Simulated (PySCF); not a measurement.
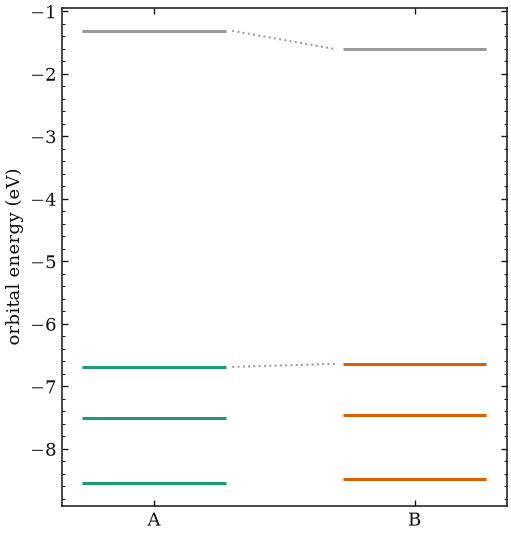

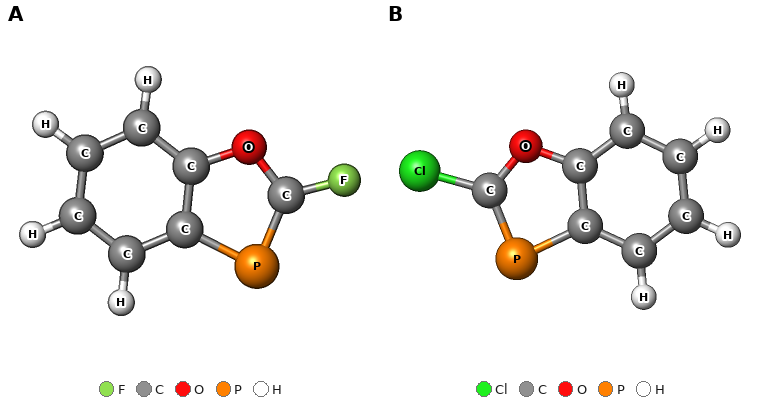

Related molecules: A is C₇H₄FOP, SMILES Fc1oc2ccccc2p1; B is C₇H₄ClOP, SMILES Clc1oc2ccccc2p1. Frontier orbital energies, PBE0/def2-SVPD in PySCF, at a GFN2-xTB geometry (no frequency check); drawn are at most three filled levels and, in grey, the LUMO with any level within 0.03 eV of it; dotted lines join the HOMOs and the LUMOs.

> What does the change do to the frontier levels?

From A to B the HOMO hardly moves and the LUMO falls by 0.30 eV, so the separation goes from 5.38 to 5.03 eV.

Limits of at least one run: the tight-binding geometry is rougher than a DFT one and adds to the error.

Time and hardware: of two timed runs behind this (TDDFT PBE0/def2-SVPD; inputs of 14 atoms), the shorter took 34 s of wall time and the longer 50 s, on one thread of Arm Neoverse V2 (where recorded). Some hosts were shared with other jobs.
